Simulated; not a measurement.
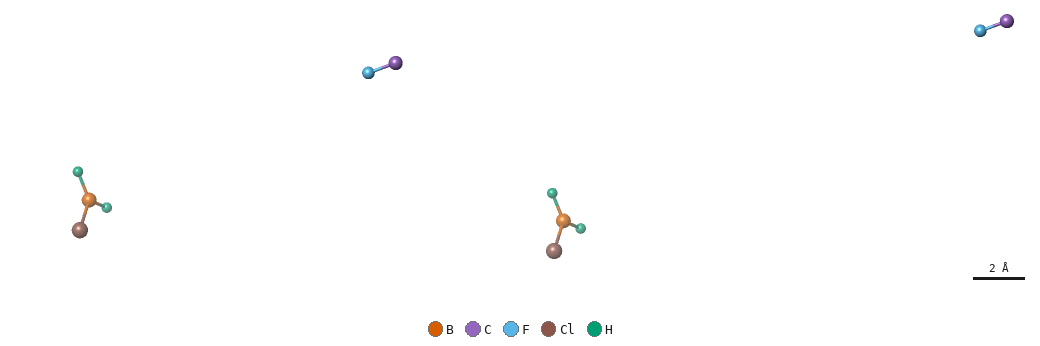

Two geometries of CH2BClF (charge +1), drawn at one scale. One is the start of a relaxation, the other its converged end. Style: ball-and-stick. Shown from a free direction.

Method: RKS PBE0-D4/def2-TZVP. (force threshold 0.005 eV/Å; at most 200 steps)

### Which one is relaxed?

The right one is the relaxed one. The largest moves after the best rigid fit, 4.25 Å, are those of C and F atoms. By element the largest moves are F 4.25 Å, C 4.22 Å, H 2.12 Å, B 2.11 Å, Cl 2.11 Å. Among the contacts that change: C–F 1.206 → 1.175 Å, B–H 1.220 → 1.196 Å, B–Cl 1.722 → 1.717 Å. The energy falls by 2.09 kcal/mol in 25 geometry steps. The largest force component goes from 1.7 to 0.0045 eV/Å. The forces were under the threshold at step 16 (counted from 0), but the run went on from there. The run took 3.8 min on 2 threads of Arm Neoverse V1, on a shared host.

Limits of the set-up: the start holds two separate molecules, 12.8 Å apart at their closest, whose relative position is a soft coordinate.
